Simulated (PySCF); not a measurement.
# Atomic calculation, with input and output: Rh

- system: Rh, configuration 1s2 2s2 2p6 3s2 3p6 3d10 4s2 4p6 4d9, multiplicity 2.
- method: unrestricted r2SCAN, x2c-TZVPPall, spin-free X2C-1e, Gaussian nucleus (PySCF)

The input:
```python
from pyscf import gto, scf, dft, mp, cc
import basis_set_exchange as bse
mol = gto.M(atom="Rh 0 0 0", charge=0, spin=1, symmetry="D2h",
            basis=gto.basis.parse(bse.get_basis("x2c-TZVPPall", elements=["Rh"], fmt="nwchem")),
            nucmod="G")
mf = dft.UKS(mol, xc="R2SCAN").sfx2c1e()
mf.irrep_nelec = {'Ag': (8, 7), 'B1g': (2, 2), 'B2g': (2, 2), 'B3g': (2, 2), 'B1u': (3, 3), 'B2u': (3, 3), 'B3u': (3, 3)}
mf.kernel()
```

The script is an equivalent of what the driver set up; the driver started from orbitals of its own, so the log can be shorter than this script's would be, and it computed the properties (radii, ⟨L²⟩, response) afterwards. It held the occupations shell by shell, which the script's counts by irreducible representation don't always enforce.

Output (extracts):
```
damping factor = 0
level_shift factor = 0
DIIS = <class 'pyscf.scf.diis.CDIIS'>
diis_start_cycle = 1
diis_space = 10
diis_damp = 0
SCF conv_tol = 1e-09
SCF conv_tol_grad = None
number electrons alpha = 23  beta = 22
XC functionals = R2SCAN
    J. W. Furness, A. D. Kaplan, J. Ning, J. P. Perdew, and J. Sun.,  J. Phys. Chem. Lett. 11, 8208-8215 (2020)
    J. W. Furness, A. D. Kaplan, J. Ning, J. P. Perdew, and J. Sun.,  J. Phys. Chem. Lett. 11, 9248-9248 (2020)
    J. W. Furness, A. D. Kaplan, J. Ning, J. P. Perdew, and J. Sun.,  J. Phys. Chem. Lett. 11, 8208-8215 (2020)
    J. W. Furness, A. D. Kaplan, J. Ning, J. P. Perdew, and J. Sun.,  J. Phys. Chem. Lett. 11, 9248-9248 (2020)
cycle= 1 E= -4783.5638719218  delta_E= 0.00384  |g|= 0.269  |ddm|= 0.684
cycle= 2 E= -4783.46659017088  delta_E= 0.0973  |g|= 0.673  |ddm|= 0.651
cycle= 3 E= -4783.59231866747  delta_E= -0.126  |g|= 0.0398  |ddm|= 0.437
cycle= 4 E= -4783.59291414389  delta_E= -0.000595  |g|= 0.066  |ddm|= 0.173
cycle= 5 E= -4783.59441235599  delta_E= -0.0015  |g|= 0.0136  |ddm|= 0.0593
cycle= 6 E= -4783.59456896755  delta_E= -0.000157  |g|= 0.003  |ddm|= 0.0464
cycle= 7 E= -4783.59459434712  delta_E= -2.54e-05  |g|= 0.00459  |ddm|= 0.0169
cycle= 8 E= -4783.59465371473  delta_E= -5.94e-05  |g|= 0.00119  |ddm|= 0.0399
cycle= 9 E= -4783.59467875927  delta_E= -2.5e-05  |g|= 0.00275  |ddm|= 0.0481
cycle= 10 E= -4783.59468289133  delta_E= -4.13e-06  |g|= 0.00044  |ddm|= 0.0183
cycle= 11 E= -4783.59468301409  delta_E= -1.23e-07  |g|= 5.2e-05  |ddm|= 0.00272
cycle= 12 E= -4783.59468301597  delta_E= -1.88e-09  |g|= 1.08e-05  |ddm|= 0.000336
cycle= 13 E= -4783.59468301604  delta_E= -7e-11  |g|= 5e-06  |ddm|= 8.84e-05
converged SCF energy = -4783.59468301604  <S^2> = 1.4616849  2S+1 = 2.6166275
```

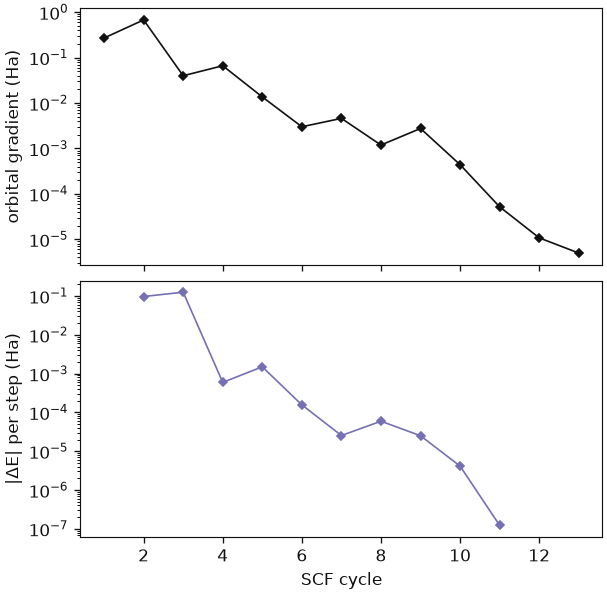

**Figure 1.** Convergence: orbital gradient and change of the energy from step to step (the smallest changes aren't drawn) against the SCF cycle. The residual falls unevenly and jumps up by a factor of two or more twice on the way down. It goes from 0.27 to 5.0×10⁻⁶ in 13 steps.

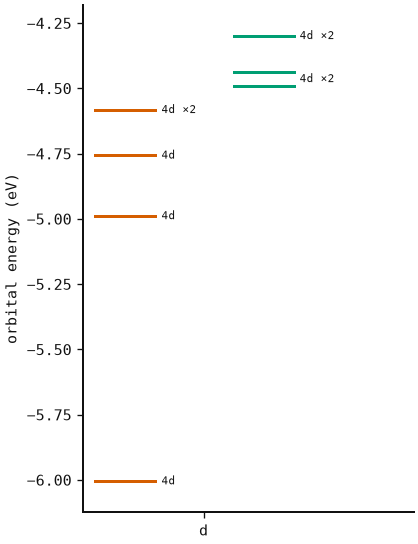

**Figure 2.** Orbital energies of the mean field, from the top down to −6.00 eV, by angular momentum, α spin at the left of each column and β at the right; ×n counts the orbitals under one label. The highest filled orbital is 4d β at −4.30 eV, the lowest empty one s α at −3.17 eV.

Key numbers:

| quantity | value |
| --- | --- |
| outcome | converged |
| total energy | −4783.5947 hartree |
| ⟨S²⟩ | 1.462 |
| ⟨L²⟩ | 8.79 |
| SCF iterations | 13 |
| hardware | 1 CPU thread, shared host |
| CPU time | 6.3 s (integrals apart) |

Remarks:

This is not the ground configuration of the species. ⟨S²⟩ is 1.46 where a pure state of this multiplicity has 0.75, so the determinant is spin-contaminated. ⟨L²⟩ departs from that of the intended term, so the determinant mixes terms. Limits: populations left the configuration by 0.46 electrons.
